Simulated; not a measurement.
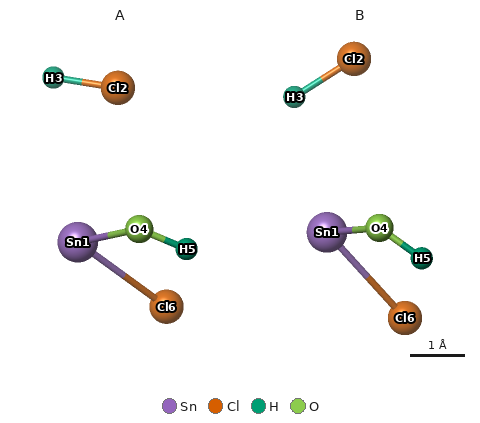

Two geometries of SnH2OCl2, drawn at one scale. One is the start of a relaxation, the other its converged end. A ball-and-stick model, seen from a free direction.

All numbers below come from an electronic-structure code, RKS PBE/def2-SVP. (no spin polarisation; force threshold 0.03 eV/Å; at most 50 steps)

Which one is relaxed?

Answer. Structure A is the relaxed one. The run was meant to prepare an end point of a later path (reaction) calculation, from a guessed geometry; whether the relaxed structure still is that end point isn't judged here. After 10 accepted moves (13 points after the start) the energy has fallen by 2.47 kcal/mol. Largest force component: 1 eV/Å at the start, 0.012 eV/Å at the end. The line search rejected the trial steps at points 1, 6, 11 of the run, counted from 0. The forces were under the threshold at step 9 (counted from 0), but the run went on from there. Cl2 moves most after the best rigid fit: 0.61 Å. Largest moves by element: Cl 0.61 Å, H 0.45 Å, Sn 0.30 Å, O 0.04 Å. Some distances before and after: Sn1–Cl2 3.607 → 3.287 Å, Cl2–H3 1.338 → 1.299 Å, Sn1–Cl6 2.429 → 2.439 Å, Sn1–O4 2.017 → 2.023 Å. Cost: 23 s on 2 threads of Arm Neoverse V1, with other jobs on the host, peak memory 0.12 GiB.

Limits of the set-up: the start holds two separate molecules, 2.9 Å apart at their closest, whose relative position is a soft coordinate and is computed without a dispersion correction.
